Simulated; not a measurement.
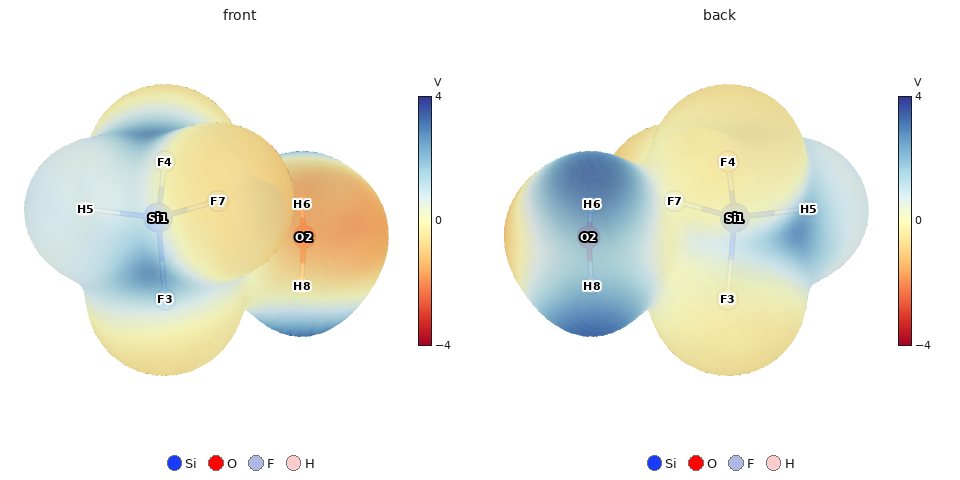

Figure 1: F$_{3}$HSi···H$_{2}$O. The electrostatic potential painted on the density surface at 0.004 e/bohr³, seen from the front and from behind; the colour scale runs from red (negative) to blue (positive).

The product side of a reaction path; geometry: PBE0-D4/def2-TZVP.

All numbers below come from an electronic-structure code, RKS PBE0-D4/def2-TZVPP.

Input

```
crystal:
  periodic: [false, false, false]
  atoms:
    - {symbol: Si, position_ang: [-0.968038, 0.583185, 0.346534]}
    - {symbol: O, position_ang: [1.481519, -1.011522, -0.201180]}
    - {symbol: F, position_ang: [-1.266037, -0.455723, -0.801924]}
    - {symbol: F, position_ang: [0.197247, 1.551261, -0.091683]}
    - {symbol: H, position_ang: [-2.173628, 1.386278, 0.560051]}
    - {symbol: H, position_ang: [2.102765, -0.359462, -0.534563]}
    - {symbol: F, position_ang: [-0.608457, -0.152277, 1.685665]}
    - {symbol: H, position_ang: [1.234629, -1.541837, -0.962799]}
basis:
  gaussian: {orbitals: def2-TZVPP}
hamiltonian: {xc: pbe0, dispersion: d4}
output: {orbitals: {seedname: orbitals}}
```

Launched as:

```sh
dft run in.yaml --threads 4 --pin off --events-out ev --progress --plain --max-ram 9574MiB
```

### Which sites attract a positive test charge, and which a negative one?

A positive charge is drawn to the negative regions and a negative charge to the positive ones. The most negative region (about −1.7 V) lies over O2, the most positive (about +3.3 V) over H6 and H8. O2 is a likely acceptor of a hydrogen bond.

Timing: the PBE0-D4/def2-TZVPP run behind this (8 atoms in its input) needed 1.8 s of wall time on 4 threads of Arm Neoverse V1. The host was shared with other jobs. The program was a development build.
